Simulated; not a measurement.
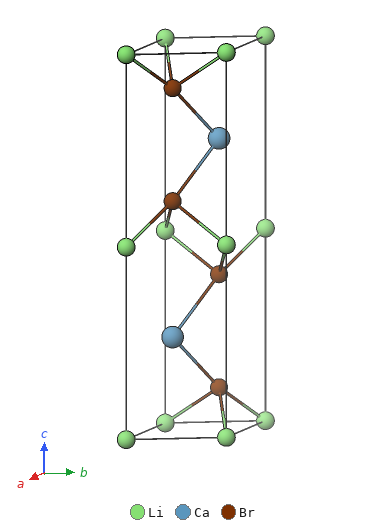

The crystal in a ball-and-stick representation, seen slightly off an axis. The parallelepiped is the conventional unit cell. Cell: a = 3.94 Å, b = 3.94 Å, c = 15.26 Å, α = 90.00°, β = 90.00°, γ = 120.00°.

The initial geometry was a structure type filled with these elements by a generator (whether the compound takes this form wasn't checked). Earlier steps of the study, as a rule a relaxation of our own, may have changed the cell and positions, so they can lie some per cent off the listed ones. It went into a calculation with the program.

Q: What structure is drawn here?

A: The solid is LiCaBr₂. It belongs to space group P6_3/mmc (No. 194) and has a primitive hexagonal lattice. It has 8 atoms to the cell (2 Li, 2 Ca, 4 Br). The Li atoms are each bonded to six Br in an octahedral arrangement at about 2.8 Å. Each Ca atom is coordinated by six Br in a distorted trigonal prismatic arrangement at about 3.2 Å. The coordination shell of Br holds three Li and three Ca in a distorted octahedral arrangement (about 2.8 Å to Li, 3.2 Å to Ca). The bonds build a three-dimensional framework.

The numbers come from an electronic-structure code, DFT PBE, scalar-relativistic, plane waves, PAW, using a cutoff energy of 420 eV, a 12×12×4 k-point grid, Gaussian smearing of 0.1 eV, no spin polarisation.

Q: What is the band gap, if any?

A: A metal: bands cross the Fermi level.

Q: State the Bader charges by element.

A: Li +0.90 e; Ca +1.00 e; Br -0.95 e.

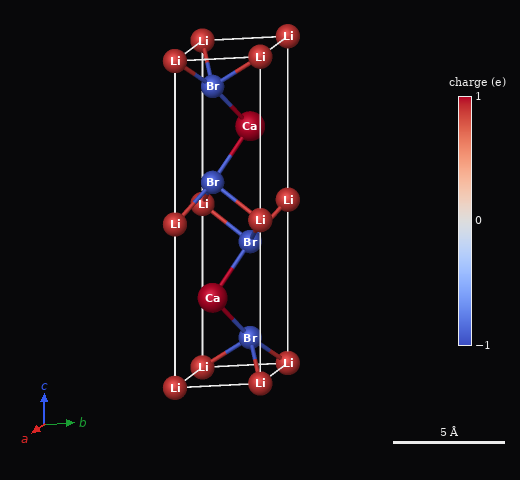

The atoms coloured by those charges. The run's cell of 8 atoms is drawn.

Q: Is this the optimised geometry for these settings?

A: Yes. All forces vanish to within 0.01 eV/Å. The pressure is 0.0 GPa, close to zero.

Time and hardware: the PBE single point behind this (8 atoms in its input) took 3.9 min (wall time) on one thread of Arm Neoverse N1, with a peak memory of 0.93 GiB. Launch command: `dft run input.yaml --threads 1 --pin off --max-ram 2560MiB --backend cpu --events-out ev --progress --plain --runs-dir out`. The host was shared, and the program was a development build.
